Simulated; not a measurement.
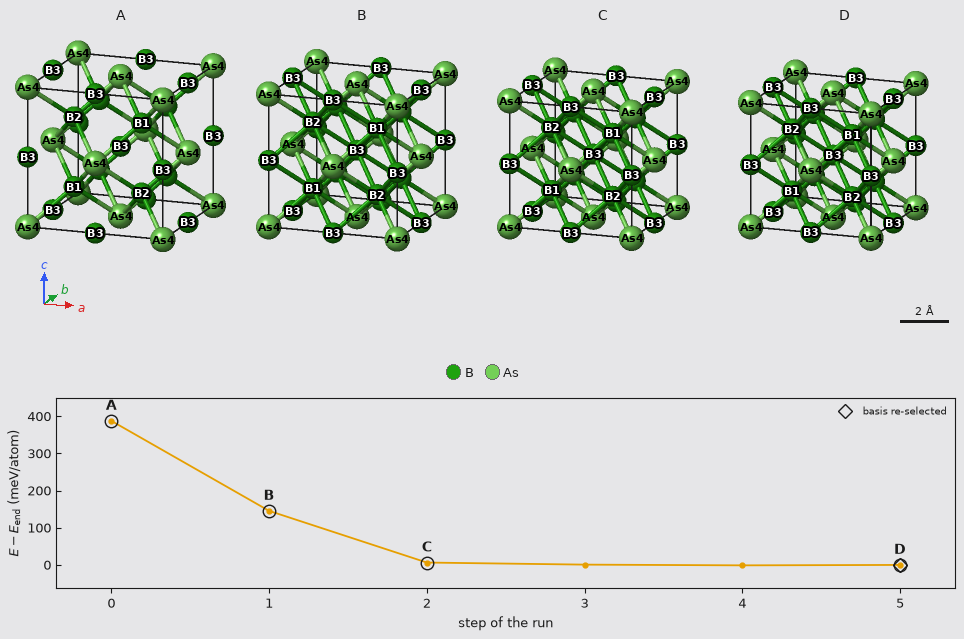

Frames of a relaxation of solid B$_{3}$As (a generated structure, set up in Fm-3m) (coarse preliminary run), marked on the history of the run. The picture is a ball-and-stick view of the conventional cell (4 times the calculation's cell), seen slightly off an axis. Lengths and directions refer to the drawn axes.

Computed with DFT PBE, scalar-relativistic, plane waves, PAW.

The input:
```yaml
crystal:
  lattice:
    - [0.0, 3.01421933, 3.01421933]
    - [3.01421933, 0.0, 3.01421933]
    - [3.01421933, 3.01421933, 0.0]
  atoms:
    - { symbol: B, position: [0.25, 0.25, 0.25] }
    - { symbol: B, position: [0.75, 0.75, 0.75] }
    - { symbol: B, position: [0.5, 0.5, 0.5] }
    - { symbol: As, position: [0.0, 0.0, 0.0] }
basis:
  ecutwfc: 420
kpoints:
  mp_grid: { grid: [6, 6, 6] }
hamiltonian:
  xc: pbe
scf:
  occupations: { method: gaussian, width: 0.1 }
  lower_state_search: "off"
output:
  forces: true
  stress: true
  eigenvalues: true
relax:
  adjacent_minimum: "off"
  f_tol: 0.04
  max_steps: 70
  cell: { stress_tol: 0.4 }
```

Run as
```bash
dft run input.yaml --threads 1 --pin off --max-ram 2560MiB --backend cpu --events-out ev --progress --plain --runs-dir out
```

Describe the path.

Answer. The energy falls by 388 meV per atom in 4 accepted moves (5 points after the start). All forces vanish by symmetry, so only the cell relaxes. The pressure goes from −21.51 to 0.00 GPa. The SCF was repeated once at an unchanged geometry on a basis and grid sized afresh for the cell, which shifted the energy by 1.1 meV per atom at most. No atom moves by more than 0.005 Å relative to the cell. The drawn cell changes as follows: a = b = c 6.028 → 5.365 Å (−11.0 %); the volume changes by −29.5 %. Some distances before and after: B3–As4 3.014 → 2.683 Å, B1–As4 2.610 → 2.323 Å, B1–B3 2.610 → 2.323 Å. The space group stays Fm-3m (No. 225). The run took 16 s on 1 thread of Intel(R) Xeon(R) Processor @ 2.50GHz (Skylake/Cascade Lake), on a shared host, peak memory 0.34 GiB. Energy changes below include the shifts from bases selected anew. From step 0 to 1: volume −13.9 %, energy −242 meV per atom. From step 1 to 2: volume −14.6 %, energy −139 meV per atom. From step 2 to 5: volume −4.1 %, energy −6.4 meV per atom.

| step | E − E(0), meV/atom | pressure, GPa | volume, Å³/atom | note |
| --- | --- | --- | --- | --- |
| 0 | 0.00 | -21.51 | 13.693 |  |
| 1 | -242.25 | -17.84 | 11.786 |  |
| 2 | -381.33 | -5.50 | 10.066 |  |
| 3 | -386.92 | 3.32 | 9.452 |  |
| 4 | -388.87 | 0.08 | 9.654 |  |
| 5 | -387.73 | 0.00 | 9.654 | same geometry, new basis |
